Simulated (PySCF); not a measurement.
NMR shielding calculation, with input and output: C₅H₆ClFO

System: C₅H₆ClFO.
Method: GIAO PBE0/pcSseg-1 NMR shielding, non-relativistic, gas phase (PySCF 2.14.0).

The geometry comes from this level: GFN2-xTB, MD frame at 625 fs, 300 K. It belongs to a series of runs on one base structure; here: MD frame at 625 fs, 300 K. Figures and captions count atoms from 1; the log counts them from 0 in places.

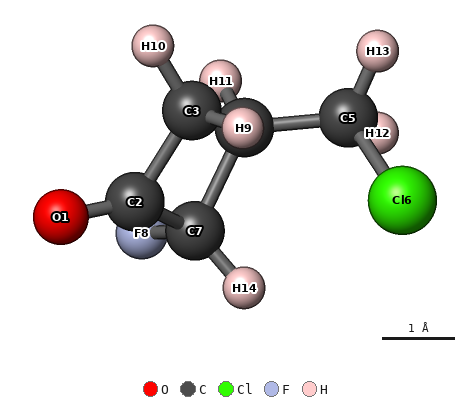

The input geometry (ball-and-stick view, seen at a tilt; atoms are numbered from 1 in the order of the input).

## The input
```
{"job": {"kind": "nmr", "xc": "PBE0", "basis": "pcSseg-1", "pop": false}, "charge": 0, "multiplicity": 1}
O     -2.171100     0.704200     0.025000
C     -1.216400     0.063600     0.232400
C      0.198000     0.636100     0.094100
C      0.692800    -0.797600    -0.043600
C      1.874200    -1.248100     0.688300
Cl     1.587900    -1.037400     2.454900
C     -0.766800    -1.336500     0.352100
F     -1.258000    -2.049000    -0.668000
H      0.507100     0.963300     1.087900
H      0.362200     1.468400    -0.604700
H      0.936600    -1.068300    -1.065700
H      2.121500    -2.354700     0.484000
H      2.775300    -0.720200     0.520500
H     -0.783800    -1.884400     1.250500
```

The first line tells a small driver script what to run in PySCF; the rest is the geometry in Å.

Launched with:
```bash
OMP_NUM_THREADS=1 python <driver script> task.json out
```

## The program's output
```
coarse grid: 12952 points
cycle   1  E = -828.5274717454  dE =  1.450e+00  |g| = 8.599e-01  |ddm| = 3.484e+00
cycle   2  E = -828.1268929385  dE =  4.006e-01  |g| = 1.707e+00  |ddm| = 2.250e+00
cycle   3  E = -828.6621972544  dE = -5.353e-01  |g| = 1.799e-01  |ddm| = 1.682e+00
cycle   4  E = -828.6680724882  dE = -5.875e-03  |g| = 7.389e-02  |ddm| = 1.920e-01
cycle   5  E = -828.6689996550  dE = -9.272e-04  |g| = 1.621e-02  |ddm| = 5.924e-02
cycle   6  E = -828.6690490571  dE = -4.940e-05  |g| = 5.108e-03  |ddm| = 1.699e-02
cycle   7  E = -828.6690534226  dE = -4.366e-06  |g| = 1.355e-03  |ddm| = 5.041e-03
final grid: 122832 points
cycle   8  E = -828.7332710968  dE = -2.655e-05  |g| = 1.338e-02  |ddm| = 3.051e-02
cycle   9  E = -828.7331787143  dE =  9.238e-05  |g| = 2.592e-02  |ddm| = 2.759e-02
cycle  10  E = -828.7333049036  dE = -1.262e-04  |g| = 1.903e-03  |ddm| = 1.923e-02
cycle  11  E = -828.7333055639  dE = -6.603e-07  |g| = 4.873e-04  |ddm| = 1.720e-03
cycle  12  E = -828.7333056076  dE = -4.371e-08  |g| = 1.111e-04  |ddm| = 5.050e-04
cycle  13  E = -828.7333056098  dE = -2.266e-09  |g| = 2.942e-05  |ddm| = 1.177e-04
cycle  14  E = -828.7333056100  dE = -1.883e-10  |g| = 7.370e-06  |ddm| = 3.008e-05
```

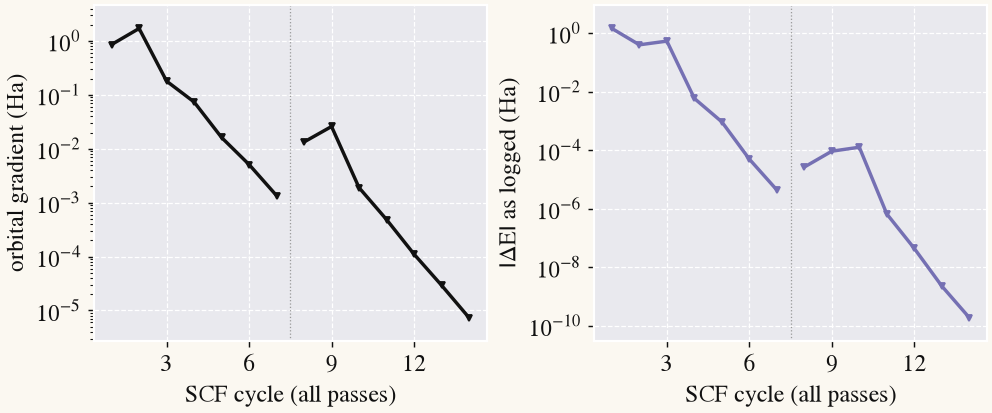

Convergence of the self-consistent field: orbital gradient and size of the energy change against the SCF cycle. The dotted line marks the change from a coarse to the final integration grid. The first 7 cycles use a coarse grid, the final grid takes over at cycle 8, and the field converges after 14 cycles in all.

```
converged SCF energy = -828.7333056100

GIAO shielding tensors (ppm)
atom      isotropic    diamagn.    paramagn.     s11        s22        s33       span
  0 O     -339.712     397.382    -737.093   -969.345   -378.970    329.179   1298.524
  1 C      -12.621     250.688    -263.309   -105.013    -31.048     98.197    203.210
  2 C      143.015     250.997    -107.983    118.438    132.953    177.652     59.214
  3 C      146.394     249.545    -103.151    109.289    159.546    170.348     61.058
  4 C      132.457     243.466    -111.009    103.568    130.941    162.863     59.295
  5 Cl     892.650    1146.267    -253.617    733.847    854.198   1089.906    356.059
  6 C       85.957     249.286    -163.330     36.184    103.432    118.254     82.070
  7 F      390.172     468.678     -78.506    340.654    388.943    440.919    100.265
  8 H       28.676      29.710      -1.034     24.053     29.669     32.307      8.254
  9 H       28.708      30.113      -1.405     25.320     26.429     34.375      9.055
 10 H       29.152      30.908      -1.756     24.902     27.454     35.102     10.200
 11 H       26.208      25.839       0.369     20.834     25.418     32.370     11.536
 12 H       28.091      28.591      -0.501     22.464     27.183     34.625     12.161
 13 H       25.953      30.429      -4.476     21.191     25.943     30.726      9.535
```

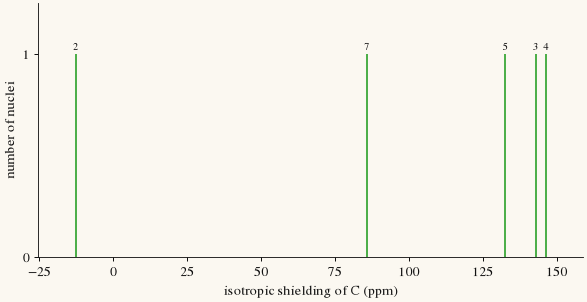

Isotropic shieldings of the carbon nuclei in this fixed geometry, labelled by atom number; shielding grows to the right, so chemical shift grows to the left. The least shielded is C2 (−12.6 ppm), the most shielded C4 (146.4 ppm).

## Summary

- outcome: converged
- total energy: −828.733306 hartree
- HOMO: −7.42 eV
- LUMO: −1.16 eV
- dipole moment: 3.24 D
- isotropic shielding, O: −339.7 ppm
- isotropic shielding, C: −12.6 to 146.4 ppm
- isotropic shielding, Cl: 892.7 ppm
- isotropic shielding, F: 390.2 ppm
- isotropic shielding, H: 26.0 to 29.2 ppm
- hardware: 1 CPU thread, shared host
- wall time: 58 s
- peak memory: 0.8 GiB

Hardware used: one thread of Intel Xeon at 2.5 GHz. The machine was shared with other jobs.
